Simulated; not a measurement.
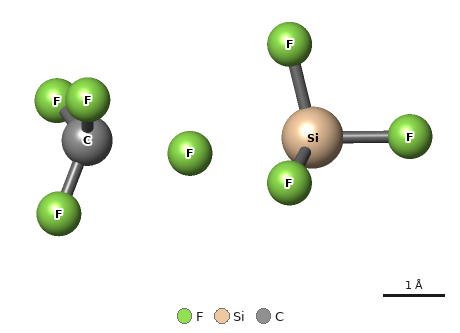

SiCF7 (multiplicity 2), before the constrained relaxation. Style: ball-and-stick. Shown at a tilt.

The reaction that was planned forms F1–C6 and breaks F1–Si2 (atoms numbered from 1 in input order).

Theory: UKS PBE0-D4/def2-SVP.

Input
```yaml
crystal:
  periodic: [false, false, false]
  atoms:
    - {symbol: F, position_ang: [-0.602600, -0.203300, 0.220100]}
    - {symbol: Si, position_ang: [-0.517400, 0.521100, -1.733700]}
    - {symbol: F, position_ang: [0.605000, -0.573800, -1.933300]}
    - {symbol: F, position_ang: [-0.829800, 0.995500, -3.228200]}
    - {symbol: F, position_ang: [0.112200, 1.811200, -1.072500]}
    - {symbol: C, position_ang: [0.196700, -0.584100, 1.726000]}
    - {symbol: F, position_ang: [0.063400, -1.866300, 1.853000]}
    - {symbol: F, position_ang: [1.417600, -0.198100, 1.547100]}
    - {symbol: F, position_ang: [-0.444900, 0.097900, 2.621500]}
basis:
  gaussian: {orbitals: def2-SVP}
magnetization: {spin_polarized: true, initial_magnetization: 1}
hamiltonian: {xc: pbe0, dispersion: d4}
relax: {f_tol: 0.04, max_steps: 150, escape_saddle: false, constraints: [{distance: [0, 5]}, {distance: [0, 1]}]}
```

Launched with:
```bash
dft run in.yaml --threads 4 --pin off --events-out ev --progress --plain --max-ram 66560MiB --backend cpu
```

Q: What does the optimiser find from here?

A: After 15 accepted moves (18 points after the start) the energy has fallen by 15.7 kJ/mol. Largest force component left free by the constraints: 1.2 eV/Å at the start, 0.0045 eV/Å at the end. The line search rejected the trial steps at points 7, 13, 14 of the run, counted from 0. The forces were under the threshold at step 9 (counted from 0), but the run went on from there. The largest moves after the best rigid fit, 0.43 Å, are those of F1 and F8. Largest moves by element: F 0.43 Å, C 0.16 Å, Si 0.13 Å. Some distances before and after: Si2–F3 1.581 → 1.626 Å, Si2–F5 1.580 → 1.621 Å, Si2–F4 1.599 → 1.624 Å, C6–F7 1.295 → 1.275 Å. Bond angles that change, for instance: F3–Si2–F5 109.6° → 105.6°. The run took roughly 4 core-minutes on a shared host.

The structure at the end:

```xyz
9

F    -0.9695   -0.0402    0.3616
Si   -0.5308    0.5077   -1.6022
F     0.5221   -0.7300   -1.5494
F    -0.6055    0.8631   -3.1850
F     0.2538    1.7736   -0.9634
C     0.1878   -0.5303    1.5749
F     0.2069   -1.8005    1.4719
F     1.2670    0.0510    1.2343
F    -0.3314   -0.0944    2.6573
```

The end point in the same view:

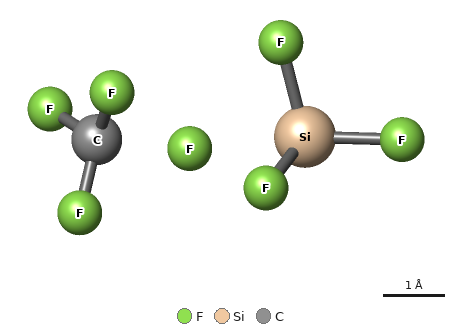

Hardware used: 4 threads of AMD EPYC 7R13. The machine was shared, and the program was a development build.
